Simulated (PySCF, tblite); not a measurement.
# C₃H₃N: protonation, NMR shifts, electronic excitations

Wanted: protonation, NMR shifts, electronic excitations for C₃H₃N (`C=CC#N`).

Programs: tblite 0.8.0 and PySCF 2.14.0, with routines of our own; each step states its level. All values are computed. Atoms count from 0.

## 1. The system as given

7 atoms, charge 0, multiplicity 1; geometry from: start built from the parent or by distance geometry.

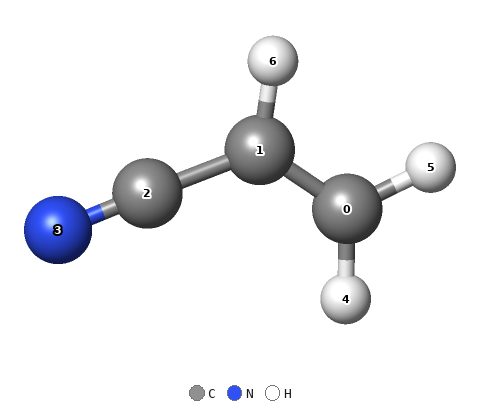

The starting geometry (carbon grey, nitrogen blue, hydrogen white).

## 2. Relaxing the molecule with GFN2-xTB

The job: settings as JSON, then the geometry in Å.

```
{"job": {"kind": "relax", "xc": "GFN2-xTB", "basis": "xTB"}, "charge": 0, "multiplicity": 1}
C     -0.995700     0.245000    -0.020600
C      0.100600    -0.441000    -0.055800
C      1.430400     0.098200     0.069700
N      2.476300     0.568000     0.111500
H     -1.038700     1.325000     0.089300
H     -1.973600    -0.268800    -0.106400
H      0.007300    -1.516600    -0.141700
```

The run is started by

```
$ OMP_NUM_THREADS=1 python redox_run.py task.json out
```

This one command runs all jobs of the session in turn.

What it wrote:

```text
step      E/eV     max force
  0    -293.54047    2.784
  1    -293.55668    2.340
  2    -293.60657    0.971
  3    -293.59824    1.941
  4    -293.62004    0.346
  5    -293.62599    0.346
  6    -293.63372    0.281
  7    -293.63574    0.179
  8    -293.63748    0.141
  9    -293.63892    0.185
 10    -293.63985    0.109
 11    -293.64030    0.066
 12    -293.64053    0.056
 13    -293.64067    0.053
 14    -293.64077    0.036
 15    -293.64087    0.036
 16    -293.64101    0.050
 17    -293.64117    0.062
 18    -293.64135    0.059
 19    -293.64152    0.037
 20    -293.64164    0.040
 21    -293.64168    0.028
 22    -293.64169    0.010
```

Along the way: (the energy doesn't fall at every step)

```csv
step,energy from step 0 (eV),largest force (eV/Å)
0,0.0000,2.7841
1,-0.0162,2.3399
2,-0.0661,0.9706
3,-0.0578,1.9413
4,-0.0796,0.3458
5,-0.0855,0.3465
6,-0.0932,0.2808
7,-0.0953,0.1792
8,-0.0970,0.1409
9,-0.0984,0.1848
10,-0.0994,0.1085
11,-0.0998,0.0660
12,-0.1001,0.0560
13,-0.1002,0.0526
14,-0.1003,0.0361
15,-0.1004,0.0360
16,-0.1005,0.0505
17,-0.1007,0.0621
18,-0.1009,0.0589
19,-0.1010,0.0374
20,-0.1012,0.0396
21,-0.1012,0.0277
22,-0.1012,0.0096
```

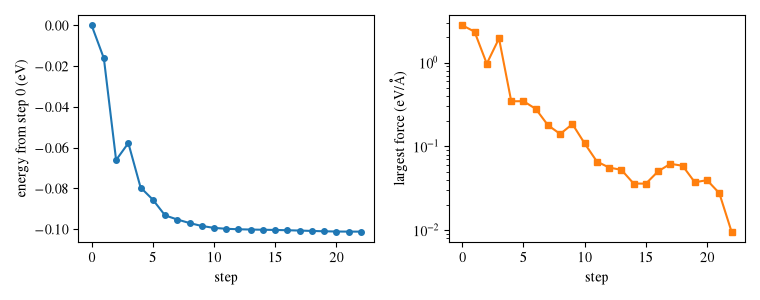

Energy and largest force along the relaxation.

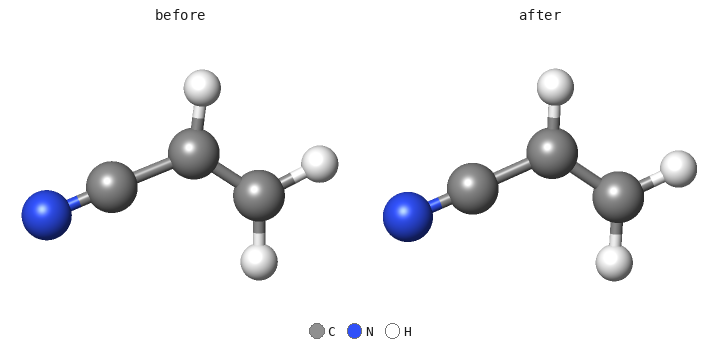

Before and after, at one scale.

Distances of close pairs at the start and the end, largest changes first:

| bond | before (Å) | after (Å) | change (Å) |
| --- | --- | --- | --- |
| C0–C1 | 1.294 | 1.328 | +0.034 |
| C0–H5 | 1.108 | 1.077 | -0.031 |
| C1–C2 | 1.440 | 1.411 | -0.029 |
| C0–H4 | 1.086 | 1.078 | -0.009 |
| C2–N3 | 1.147 | 1.146 | -0.001 |
| C1–H6 | 1.083 | 1.083 | -0.000 |

The end geometry stands in the next job.

## 3. Vibrational analysis with GFN2-xTB

The job: settings as JSON, then the geometry in Å.

```
{"job": {"kind": "ir", "xc": "GFN2-xTB", "basis": "xTB"}, "charge": 0, "multiplicity": 1}
C     -1.015405     0.248020    -0.018477
C      0.099421    -0.472764    -0.049594
C      1.381636     0.108302     0.047604
N      2.428011     0.569507     0.127125
H     -0.990897     1.320887     0.080401
H     -1.985515    -0.213411    -0.091576
H      0.089417    -1.550732    -0.149640
```

What it wrote:

```text
mode    cm-1     km/mol
  1     217.5      4.71
  2     321.6      3.86
  3     555.2      5.30
  4     675.1      7.18
  5     905.2      6.68
  6     908.2      3.41
  7     991.4     27.95
  8    1064.5      0.13
  9    1253.0      0.10
 10    1395.1      1.79
 11    1661.5      5.46
 12    2377.8    126.84
 13    3053.8      9.85
 14    3105.6      6.40
 15    3135.9     20.77
ZPE 129.324  H(298)-E 143.002  G(298)-E 61.129 kJ/mol  S 274.60 J/(mol K)
```

Which atoms move in the most intense modes:

```
cm⁻¹  km/mol                               atoms
 675     7.2  C1 33 %, C2 28 %, H5 17 %, H4 13 %
 905     6.7           H5 57 %, C0 19 %, H6 13 %
 991    27.9                    H4 47 %, H6 45 %
1662     5.5                    C1 49 %, C0 43 %
2378   126.8                    C2 60 %, N3 39 %
3054     9.8                             H6 92 %
3106     6.4                    H4 55 %, H5 40 %
3136    20.8                    H5 52 %, H4 37 %
```

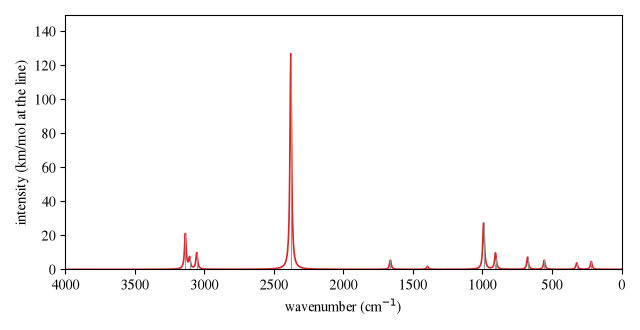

The infrared spectrum from these modes, unscaled. Lines are broadened to a width of 14 cm⁻¹ (Lorentzian).

## 4. Geometry optimisation at PBE0-D3(BJ)/def2-SVP

The job, as its differences from that of step 3:

```diff
@@ -1,2 +1,2 @@
-{"job": {"kind": "ir", "xc": "GFN2-xTB", "basis": "xTB"}, "charge": 0, "multiplicity": 1}
+{"job": {"xc": "PBE0", "basis": "def2-SVP", "d3": "d3bj", "grid": 1, "kind": "geom"}, "charge": 0, "multiplicity": 1}
 C     -1.015405     0.248020    -0.018477
```

What it wrote:

```text
step   0  E = -170.49662676  max force = 0.031412
step   1  E = -170.49794046  max force = 0.001683
step   2  E = -170.49794509  max force = 0.000196
optimisation converged
```

Run time: 4.3 s. Hardware: 1 thread of Intel Xeon Platinum 8375C at 2.90GHz, shared host.

The steps of the relaxation:

```
step  energy from step 0 (eV)  largest force component (eV/Å)
   0                   0.0000                          1.6153
   1                  -0.0357                          0.0865
   2                  -0.0359                          0.0101
```

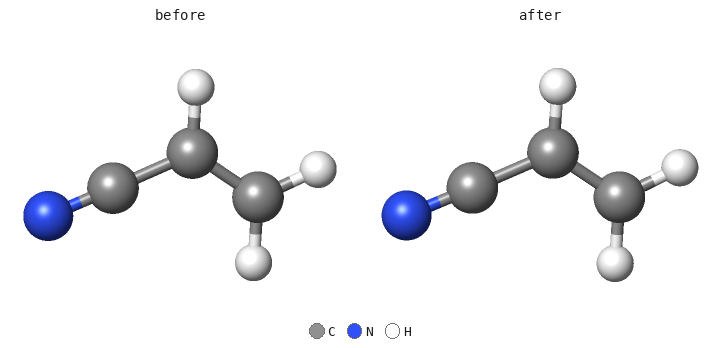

The geometry before (left) and after (right).

Distances of close pairs at the start and the end, largest changes first:

| bond | before (Å) | after (Å) | change (Å) |
| --- | --- | --- | --- |
| C1–C2 | 1.411 | 1.429 | +0.018 |
| C0–H5 | 1.077 | 1.092 | +0.015 |
| C0–H4 | 1.078 | 1.093 | +0.015 |
| C2–N3 | 1.146 | 1.160 | +0.013 |
| C1–H6 | 1.083 | 1.095 | +0.012 |
| C0–C1 | 1.328 | 1.338 | +0.010 |

The end geometry stands in the next job.

| at the end point | value |
| --- | --- |
| point group (found at 0.08 Å tolerance) | Cs |
| rotational constants (GHz, main isotopes) | 50.375, 4.945, 4.503 |
| dipole moment (D) | 3.84 |

## 5. Harmonic vibrations (C3H3N): PBE0-D3(BJ)/def2-SVP

The job: settings as JSON, then the geometry in Å.

```
{"job": {"xc": "PBE0", "basis": "def2-SVP", "d3": "d3bj", "grid": 2, "kind": "hessian"}, "charge": 0, "multiplicity": 1}
C     -1.026216     0.252331    -0.013764
C      0.100059    -0.469412    -0.047852
C      1.401831     0.112546     0.044956
N      2.464863     0.569887     0.119234
H     -1.006365     1.340003     0.088354
H     -2.000050    -0.236549    -0.088307
H      0.071078    -1.558983    -0.150278
```

What it wrote:

```text
coarse grid: 6184 points
cycle   1  E = -170.4367723185  dE =  3.882e-01  |g| = 3.819e-01  |ddm| = 2.922e+00
cycle   2  E = -170.3007848525  dE =  1.360e-01  |g| = 8.663e-01  |ddm| = 9.283e-01
cycle   3  E = -170.4741467500  dE = -1.734e-01  |g| = 6.269e-02  |ddm| = 6.320e-01
cycle   4  E = -170.4750872637  dE = -9.405e-04  |g| = 2.312e-02  |ddm| = 7.660e-02
cycle   5  E = -170.4752169506  dE = -1.297e-04  |g| = 7.049e-03  |ddm| = 2.664e-02
cycle   6  E = -170.4752308235  dE = -1.387e-05  |g| = 2.100e-03  |ddm| = 8.812e-03
cycle   7  E = -170.4752318870  dE = -1.064e-06  |g| = 5.710e-04  |ddm| = 2.174e-03
final grid: 60736 points
cycle   8  E = -170.4979609807  dE = -1.003e-05  |g| = 4.061e-03  |ddm| = 1.665e-02
cycle   9  E = -170.4979617730  dE = -7.924e-07  |g| = 3.825e-03  |ddm| = 7.505e-03
cycle  10  E = -170.4979655324  dE = -3.759e-06  |g| = 6.393e-04  |ddm| = 3.538e-03
cycle  11  E = -170.4979656180  dE = -8.563e-08  |g| = 2.273e-04  |ddm| = 5.941e-04
cycle  12  E = -170.4979656297  dE = -1.170e-08  |g| = 6.119e-05  |ddm| = 2.068e-04
cycle  13  E = -170.4979656304  dE = -6.810e-10  |g| = 2.671e-05  |ddm| = 6.291e-05
cycle  14  E = -170.4979656306  dE = -1.944e-10  |g| = 3.697e-06  |ddm| = 2.830e-05
cycle  15  E = -170.4979656306  dE = -5.457e-12  |g| = 4.359e-07  |ddm| = 4.807e-06
converged SCF energy = -170.4979656306

mode    cm-1
  1     232.3
  2     352.9
  3     575.1
  4     714.9
  5     897.5
  6     984.0
  7    1005.5
  8    1098.7
  9    1297.1
 10    1419.9
 11    1710.3
 12    2393.0
 13    3180.8
 14    3204.3
 15    3292.7
ZPE 133.736  H(298)-E 147.133  G(298)-E 65.699 kJ/mol  S 273.13 J/(mol K)
```

Wall time 40 s (1 thread of Intel Xeon Platinum 8375C at 2.90GHz, shared host); peak memory 1.1 GiB.

Zero-point energy 133.74 kJ/mol (xTB gave 129.32).

## 6. Single point (C3H3N): wB97X-D3(BJ)/def2-TZVP

Geometry: PBE0-D3(BJ)/def2-SVP.

The job, as its differences from that of step 5:

```diff
@@ -1,2 +1,2 @@
-{"job": {"xc": "PBE0", "basis": "def2-SVP", "d3": "d3bj", "grid": 2, "kind": "hessian"}, "charge": 0, "multiplicity": 1}
+{"job": {"kind": "sp", "xc": "wB97X", "basis": "def2-TZVP", "d3": "d3bj", "grid": 2}, "charge": 0, "multiplicity": 1}
 C     -1.026216     0.252331    -0.013764
```

What it wrote:

```text
coarse grid: 6184 points
cycle   1  E = -170.9096652045  dE =  4.943e-01  |g| = 4.763e-01  |ddm| = 2.094e+00
cycle   2  E = -170.8583995678  dE =  5.127e-02  |g| = 7.452e-01  |ddm| = 9.194e-01
cycle   3  E = -170.9717605103  dE = -1.134e-01  |g| = 3.305e-02  |ddm| = 5.160e-01
cycle   4  E = -170.9721650497  dE = -4.045e-04  |g| = 1.031e-02  |ddm| = 6.579e-02
cycle   5  E = -170.9721958775  dE = -3.083e-05  |g| = 6.053e-03  |ddm| = 1.506e-02
cycle   6  E = -170.9722053234  dE = -9.446e-06  |g| = 1.092e-03  |ddm| = 6.886e-03
final grid: 60736 points
cycle   7  E = -170.9598878265  dE = -2.253e-05  |g| = 1.770e-03  |ddm| = 4.471e-02
cycle   8  E = -170.9598882723  dE = -4.458e-07  |g| = 1.337e-03  |ddm| = 3.478e-03
cycle   9  E = -170.9598886177  dE = -3.454e-07  |g| = 5.297e-04  |ddm| = 1.014e-03
cycle  10  E = -170.9598886730  dE = -5.531e-08  |g| = 2.060e-04  |ddm| = 4.062e-04
cycle  11  E = -170.9598886821  dE = -9.096e-09  |g| = 2.933e-05  |ddm| = 1.895e-04
converged SCF energy = -170.9598886821
```

Wall time 3.2 s (1 thread of Intel Xeon Platinum 8375C at 2.90GHz, shared host).

## 7. Optimising the geometry with GFN2-xTB

This step treats C₃H₄N+, `C=CC#[NH+]`.

The job: settings as JSON, then the geometry in Å.

```
{"job": {"kind": "relax", "xc": "GFN2-xTB", "basis": "xTB"}, "charge": 1, "multiplicity": 1}
C     -1.010000     0.246200    -0.019000
C      0.089300    -0.460800    -0.070900
C      1.419300     0.104900     0.048100
N      2.462400     0.584500     0.098600
H     -1.009600     1.336200     0.099700
H     -2.011000    -0.238300    -0.097100
H      0.071500    -1.553200    -0.161300
H      2.791000     0.923300    -0.805200
```

What it wrote:

```text
step      E/eV     max force
  0    -294.26578    5.717
  1    -294.19027    7.560
  2    -294.57672    1.666
  3    -294.66431    1.256
  4    -294.77488    1.216
  5    -294.94895    1.151
  6    -295.00163    0.698
  7    -295.06237    0.557
  8    -295.08969    0.585
  9    -295.11093    0.504
 10    -295.12457    0.892
 11    -295.14114    0.432
 12    -295.15077    0.248
 13    -295.15541    0.229
 14    -295.16185    0.274
 15    -295.16964    0.280
 16    -295.17600    0.252
 17    -295.18089    0.278
 18    -295.18653    0.270
 19    -295.19288    0.289
 20    -295.19911    0.259
 21    -295.20330    0.146
 22    -295.20531    0.131
 23    -295.20661    0.143
 24    -295.20784    0.075
 25    -295.20862    0.056
 26    -295.20889    0.034
 27    -295.20898    0.032
 28    -295.20908    0.039
 29    -295.20919    0.032
 30    -295.20930    0.034
 31    -295.20940    0.033
 32    -295.20946    0.027
 33    -295.20952    0.022
 34    -295.20958    0.025
 35    -295.20964    0.027
 36    -295.20970    0.028
 37    -295.20975    0.026
 38    -295.20983    0.031
 39    -295.20994    0.039
 40    -295.21005    0.037
 41    -295.21012    0.021
 42    -295.21013    0.011
 43    -295.21014    0.009
```

Along the way: (not every step is listed) (the energy doesn't fall at every step)

| step | energy from step 0 (eV) | largest force (eV/Å) |
| --- | --- | --- |
| 0 | 0.0000 | 5.7172 |
| 1 | 0.0755 | 7.5600 |
| 2 | -0.3109 | 1.6664 |
| 3 | -0.3985 | 1.2560 |
| 4 | -0.5091 | 1.2157 |
| 5 | -0.6832 | 1.1513 |
| 6 | -0.7358 | 0.6978 |
| 7 | -0.7966 | 0.5567 |
| 8 | -0.8239 | 0.5852 |
| 11 | -0.8754 | 0.4317 |
| 14 | -0.8961 | 0.2742 |
| 17 | -0.9151 | 0.2777 |
| 20 | -0.9333 | 0.2590 |
| 23 | -0.9408 | 0.1428 |
| 26 | -0.9431 | 0.0336 |
| 29 | -0.9434 | 0.0322 |
| 32 | -0.9437 | 0.0269 |
| 35 | -0.9439 | 0.0271 |
| 38 | -0.9441 | 0.0310 |
| 39 | -0.9442 | 0.0390 |
| 40 | -0.9443 | 0.0365 |
| 41 | -0.9443 | 0.0213 |
| 42 | -0.9443 | 0.0110 |
| 43 | -0.9444 | 0.0091 |

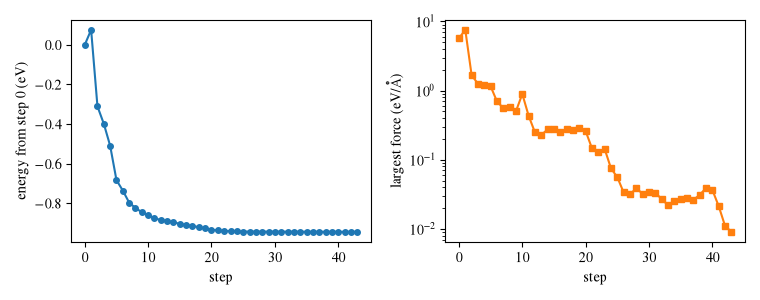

Energy and largest force along the relaxation.

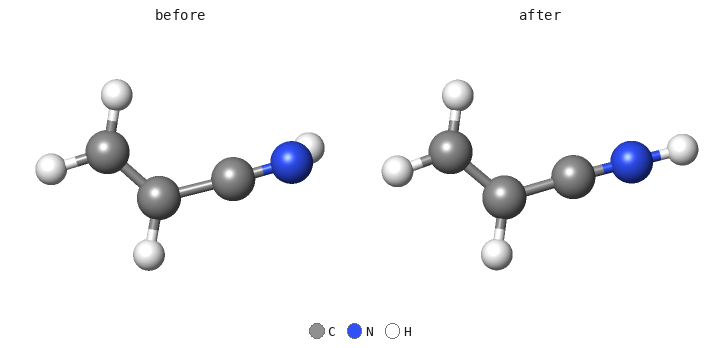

Before and after, at one scale.

Close pairs (by a distance rule), those that changed most:

```csv
bond,before (Å),after (Å),change (Å)
C1–C2,1.450,1.375,-0.076
C0–H5,1.115,1.079,-0.036
C0–C1,1.308,1.341,+0.033
N3–H7,1.020,1.002,-0.018
C0–H4,1.096,1.080,-0.017
C1–H6,1.096,1.088,-0.008
C2–N3,1.149,1.152,+0.002
```

The next job starts from the end point, and lists it.

## 8. Vibrational analysis with GFN2-xTB

The job: settings as JSON, then the geometry in Å.

```
{"job": {"kind": "ir", "xc": "GFN2-xTB", "basis": "xTB"}, "charge": 1, "multiplicity": 1}
C     -1.090187     0.234376     0.022104
C      0.054504    -0.455267    -0.087103
C      1.293294     0.128980    -0.202518
N      2.347869     0.581311    -0.299248
H     -1.117215     1.313653     0.026577
H     -2.033367    -0.282275     0.111270
H      0.078631    -1.542920    -0.090703
H      3.269374     0.965029    -0.387431
```

What it wrote:

```text
mode    cm-1     km/mol
  1     185.2      2.44
  2     280.4      2.60
  3     412.1    188.04
  4     476.1    110.93
  5     588.0     62.77
  6     669.6      0.34
  7     898.3     15.91
  8     921.4     17.56
  9     971.8     55.32
 10    1053.3      2.23
 11    1205.8      8.97
 12    1354.8     46.15
 13    1601.3     88.98
 14    2334.0    325.71
 15    2996.7     37.81
 16    3088.2     24.89
 17    3124.2     19.18
 18    3503.3    777.90
ZPE 153.508  H(298)-E 168.847  G(298)-E 84.102 kJ/mol  S 284.24 J/(mol K)
```

Which atoms move in the most intense modes:

| cm⁻¹ | km/mol | atoms |
| --- | --- | --- |
| 412 | 188.0 | H7 79 % |
| 476 | 110.9 | H7 38 %, C2 31 %, N3 17 % |
| 588 | 62.8 | H7 49 %, C2 25 % |
| 972 | 55.3 | H4 48 %, H5 24 %, C0 19 % |
| 1355 | 46.1 | H5 46 %, H4 41 %, C1 11 % |
| 1601 | 89.0 | C1 51 %, C0 41 % |
| 2334 | 325.7 | C2 63 %, N3 30 % |
| 3503 | 777.9 | H7 89 %, N3 10 % |

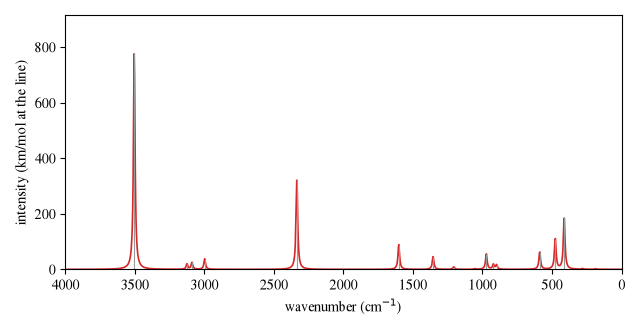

The infrared spectrum from these modes, unscaled. Lines are broadened to a width of 14 cm⁻¹ (Lorentzian).

(Continued in part 2 of 3.)
